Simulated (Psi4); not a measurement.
SnNH4F (charge +1): single-point calculation (part 2 of 2)

The same run, continued: SnNH4F, charge +1, multiplicity 2; CCSD/def2-SVP, UHF, core potentials def2 (Psi4 1.11). The geometry is that of the parent species in another charge or spin state. The geometry comes from this level: PBE0-D4/def2-TZVP.

Geometry of the input (Å):
```
N  -0.8246  0.0883  -0.9430
Sn 0.4977  -0.0651  0.5429
F  0.2339  -1.8275  1.2724
H  -1.5842  0.7414  -0.8296
H  -0.4695  0.1255  -1.8857
H  0.1131  0.9711  1.8338
H  2.0949  -0.1018  -0.0366
```

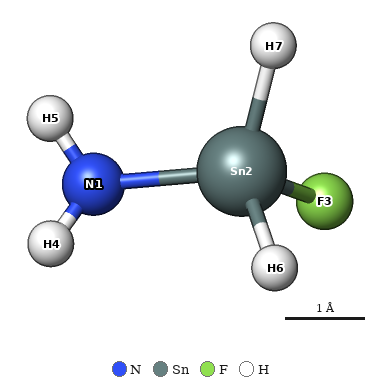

**Figure 1.** The structure (ball-and-stick view, seen at a tilt; atoms are numbered from 1 in the order of the input). Sticks mark near contacts.

Output, continued:
```
	Wfn Parameters:
	--------------------
	Wavefunction         = CCSD
	Number of irreps     = 1
	Number of MOs        = 74
	Number of active MOs = 68
	AO-Basis             = NONE
	Semicanonical        = false
	Reference            = UHF
	Print Level          = 1

	IRREP	# MOs	# FZDC	# DOCC	# SOCC	# VIRT	# FZVR
	-----	-----	------	------	------	------	------
	 A	   74	    6	    14	    1	    53	    0
	Transforming integrals...
	IWL integrals will be deleted.
	(OO|OO)...
	Presorting SO-basis two-electron integrals.
	Sorting File: SO Ints (nn|nn) nbuckets = 1
	Constructing frozen core operators
	Starting AA/AB first half-transformation.
	Sorting AA/AB half-transformed integrals.
	Starting BB first half-transformation.
	Sorting BB half-transformed integrals.
	First half integral transformation complete.
	Starting AA second half-transformation.
	Starting AB second half-transformation.
	Starting BB second half-transformation.
	Two-electron integral transformation complete.
	(OO|OV)...
	Starting AA second half-transformation.
	Starting AB second half-transformation.
	Starting BB second half-transformation.
	Two-electron integral transformation complete.
	(OO|VV)...
	Starting AA second half-transformation.
	Starting AB second half-transformation.
	Starting BB second half-transformation.
	Two-electron integral transformation complete.
	(OV|OO)...
	Starting AA/AB first half-transformation.
	Sorting AA/AB half-transformed integrals.
	Starting BB first half-transformation.
	Sorting BB half-transformed integrals.
	First half integral transformation complete.
	Starting AA second half-transformation.
	Starting AB second half-transformation.
	Starting BB second half-transformation.
	Two-electron integral transformation complete.
	(OV|OV)...
	Starting AA second half-transformation.
	Starting AB second half-transformation.
	Starting BB second half-transformation.
	Two-electron integral transformation complete.
	(OV|VV)...
	Starting AA second half-transformation.
	Starting AB second half-transformation.
	Starting BB second half-transformation.
	Two-electron integral transformation complete.
	(VV|OO)...
	Starting AA/AB first half-transformation.
	Sorting AA/AB half-transformed integrals.
	Starting BB first half-transformation.
	Sorting BB half-transformed integrals.
	First half integral transformation complete.
	Starting AA second half-transformation.
	Starting AB second half-transformation.
	Starting BB second half-transformation.
	Two-electron integral transformation complete.
	(VV|OV)...
	Starting AA second half-transformation.
	Starting AB second half-transformation.
	Starting BB second half-transformation.
	Two-electron integral transformation complete.
	(VV|VV)...
	Starting AA second half-transformation.
	Starting AB second half-transformation.
	Starting BB second half-transformation.
	Two-electron integral transformation complete.
	Frozen core energy     =   -331.32605348309687

	Size of irrep 0 of <AB|CD> integrals:      1.899 (MW) /     15.191 (MB)
	Total:                                     1.899 (MW) /     15.191 (MB)

	Size of irrep 0 of <ab|cd> integrals:      2.048 (MW) /     16.382 (MB)
	Total:                                     2.048 (MW) /     16.382 (MB)

	Size of irrep 0 of <Ab|Cd> integrals:      8.191 (MW) /     65.528 (MB)
	Total:                                     8.191 (MW) /     65.528 (MB)

	Size of irrep 0 of <IA|BC> integrals:      2.233 (MW) /     17.865 (MB)
	Total:                                     2.233 (MW) /     17.865 (MB)

	Size of irrep 0 of <ia|bc> integrals:      2.204 (MW) /     17.636 (MB)
	Total:                                     2.204 (MW) /     17.636 (MB)

	Size of irrep 0 of <Ia|Bc> integrals:      2.318 (MW) /     18.546 (MB)
	Total:                                     2.318 (MW) /     18.546 (MB)

	Size of irrep 0 of <iA|bC> integrals:      2.124 (MW) /     16.989 (MB)
	Total:                                     2.124 (MW) /     16.989 (MB)

	Size of irrep 0 of tIjAb amplitudes:       0.601 (MW) /      4.808 (MB)
	Total:                                     0.601 (MW) /      4.808 (MB)

	Nuclear Rep. energy          =    145.28338276558759
	SCF energy                   =   -369.01860330294983
	One-electron energy          =   -331.87252207284837
	Two-electron (AA) energy     =     35.39550588116428
	Two-electron (BB) energy     =     32.16120744811398
	Two-electron (AB) energy     =     81.33987615812981
	Two-electron energy          =    148.89658948740808
	Reference energy             =   -369.01860330294954

	total time  =          4 seconds =       0.07 minutes
            **************************
            *                        *
            *        CCENERGY        *
            *                        *
            **************************

    Nuclear Rep. energy (wfn)     =  145.283382765587589
    SCF energy          (wfn)     = -369.018603302949828
    Reference energy    (file100) = -369.018603302949543

    Input parameters:
    -----------------
    Wave function   =     CCSD
    Reference wfn   =     UHF
    Brueckner       =     No
    Memory (Mbytes) =     1600.0
    Maxiter         =    200
    R_Convergence   =     1.0e-07
    E_Convergence   =     1.0e-09
    Restart         =     Yes
    DIIS            =     Yes
    AO Basis        =     NONE
    ABCD            =     NEW
    Cache Level     =     2
    Cache Type      =     LRU
    Print Level     =     1
    Num. of threads =     1
    # Amps to Print =     10
    Print MP2 Amps? =     No
    Analyze T2 Amps =     No
    Print Pair Ener =     No
    Local CC        =     No
    SCS-MP2         =     False
    SCSN-MP2        =     False
    SCS-CCSD        =     False

MP2 correlation energy -0.4673170723299551
                Solving CC Amplitude Equations
                ------------------------------
  Iter             Energy              RMS        T1Diag      D1Diag    New D1Diag    D2Diag
  ----     ---------------------    ---------   ----------  ----------  ----------   --------
     0        -0.467317072329955    0.000e+00    0.000000    0.000000    0.000000    0.000000
     1        -0.470346440804928    1.336e-01    0.021466    0.000000    0.000000    0.000000
     2        -0.485498785892087    5.512e-02    0.021761    0.000000    0.000000    0.000000
     3        -0.492915090573765    4.996e-02    0.030329    0.000000    0.000000    0.000000
     4        -0.495264491503576    2.879e-02    0.039052    0.000000    0.000000    0.000000
     5        -0.495338152826566    2.284e-02    0.044222    0.000000    0.000000    0.000000
     6        -0.495980837269172    1.763e-02    0.049229    0.000000    0.000000    0.000000
     7        -0.495995602762219    1.584e-02    0.049400    0.000000    0.000000    0.000000
     8        -0.496228854132010    1.585e-02    0.049825    0.000000    0.000000    0.000000
     9        -0.496500551885482    1.363e-02    0.053162    0.000000    0.000000    0.000000
    10        -0.497182515223273    8.062e-03    0.057882    0.000000    0.000000    0.000000
    11        -0.497041884874073    3.572e-03    0.059456    0.000000    0.000000    0.000000
    12        -0.496981377730550    1.385e-03    0.059744    0.000000    0.000000    0.000000
    13        -0.496936280688910    7.582e-04    0.059883    0.000000    0.000000    0.000000
    14        -0.496918591916007    3.555e-04    0.059941    0.000000    0.000000    0.000000
    15        -0.496912586071050    2.241e-04    0.059946    0.000000    0.000000    0.000000
    16        -0.496906980072654    1.473e-04    0.059903    0.000000    0.000000    0.000000
    17        -0.496906371797312    1.172e-04    0.059895    0.000000    0.000000    0.000000
    18        -0.496905044110216    8.779e-05    0.059888    0.000000    0.000000    0.000000
    19        -0.496906479469456    7.659e-05    0.059888    0.000000    0.000000    0.000000
    20        -0.496907407331899    6.483e-05    0.059903    0.000000    0.000000    0.000000
    21        -0.496908543519936    4.970e-05    0.059909    0.000000    0.000000    0.000000
    22        -0.496908524639749    2.412e-05    0.059906    0.000000    0.000000    0.000000
    23        -0.496908489514972    1.681e-05    0.059903    0.000000    0.000000    0.000000
    24        -0.496908102041903    5.583e-06    0.059902    0.000000    0.000000    0.000000
    25        -0.496907849165912    3.031e-06    0.059901    0.000000    0.000000    0.000000
    26        -0.496907769024999    1.717e-06    0.059901    0.000000    0.000000    0.000000
    27        -0.496907697613578    1.208e-06    0.059901    0.000000    0.000000    0.000000
    28        -0.496907701586702    8.676e-07    0.059901    0.000000    0.000000    0.000000
    29        -0.496907705840594    6.194e-07    0.059901    0.000000    0.000000    0.000000
    30        -0.496907732687073    3.145e-07    0.059902    0.000000    0.000000    0.000000
    31        -0.496907740923272    1.850e-07    0.059902    0.000000    0.000000    0.000000
    32        -0.496907745046691    1.230e-07    0.059902    0.000000    0.000000    0.000000
    33        -0.496907744564876    8.411e-08    0.059902    0.000000    0.000000    0.000000
    34        -0.496907744209603    6.814e-08    0.059902    0.000000    0.000000    0.000000

    Iterations converged.

    Largest TIA Amplitudes:
              7   0         0.0474689768
             14   1         0.0306053403
             10   0         0.0258747136
             13   0         0.0214148765
              8   3        -0.0213956597
             10   2        -0.0189674939
              7   1        -0.0182101787
             12   1         0.0132788447
              7  12         0.0115766868
             11   3         0.0103808998

    Largest Tia Amplitudes:
             11   0         0.2756052147
             10   0        -0.0783552631
             12   3        -0.0493291426
             13   1         0.0467665074
              8   0         0.0440723229
             13   3         0.0374956848
              7   2         0.0228848537
             10   3         0.0226400488
             13   2        -0.0196514096
             12   2         0.0188780858

    Largest TIJAB Amplitudes:
     14   9  20  19        -0.0114724888
     14  13   2   1        -0.0105074520
     12  11  44  43         0.0104711691
     14  13  22  19         0.0099685772
     12  10  47  46         0.0095958226
     11  10  44  43         0.0090647511
     14  13   2   0        -0.0088545605
     14   9  19   7        -0.0084323306
     12  11   3   1         0.0084316284
     14  13  19   6         0.0082173375

    Largest Tijab Amplitudes:
     11  10   1   0        -0.0287548685
     11  10  10   0        -0.0236218452
     12  11   1   0        -0.0201745495
     11  10   2   0         0.0188644559
     11  10   3   0         0.0181777083
     12  11  12   0        -0.0174213808
     11   9  26   0         0.0138500424
     11   9  45  44         0.0133660454
     11   9   2   0        -0.0132024489
     11  10  27   0        -0.0127943421

    Largest TIjAb Amplitudes:
      8  12   0   0         0.0597946887
      8  13   0   0        -0.0392617401
      9  12   0   0        -0.0390531252
     14  13  19  20        -0.0382663990
     12  11   1   0        -0.0382372230
     11  11   3   0        -0.0333412243
      8   7   0   0         0.0326517419
     11  12   0   0         0.0301344214
      7  12   0   3        -0.0282117069
      8  10   0   0        -0.0250169280

    SCF energy       (wfn)                    = -369.018603302949828
    Reference energy (file100)                = -369.018603302949543

    Opposite-spin MP2 correlation energy      =   -0.345010283547703
    Same-spin MP2 correlation energy          =   -0.122306788782252
    Singles MP2 correlation energy            =   -0.000000000000000
    MP2 correlation energy                    =   -0.467317072329955
      * MP2 total energy                      = -369.485920375279477

    Opposite-spin CCSD correlation energy     =   -0.386301339533262
    Same-spin CCSD correlation energy         =   -0.110606404676342
    Singles CCSD correlation energy           =    0.000000000000000
    CCSD correlation energy                   =   -0.496907744209603
      * CCSD total energy                     = -369.515511047159123

    Psi4 run time: 0:01:18.87
```

Key numbers:

```tsv
quantity	value
outcome	converged
total energy	−369.515511 hartree
SCF energy	−369.018603 hartree
MP2 energy	−369.485920 hartree
CCSD energy	−369.515511 hartree
correlation energy	−0.496908 hartree
basis functions	74
T1 diagnostic	0.060
⟨S²⟩	0.857
wall time	80 s
peak memory	0.42 GiB
```

Remarks:

Also noted for this run: large T1; spin contaminated. ⟨S²⟩ is 0.86 against 0.75 for a pure state: the solution is spin-contaminated.

Hardware: one thread of Intel Xeon Platinum 8375C (Ice Lake). The host was shared with other jobs.
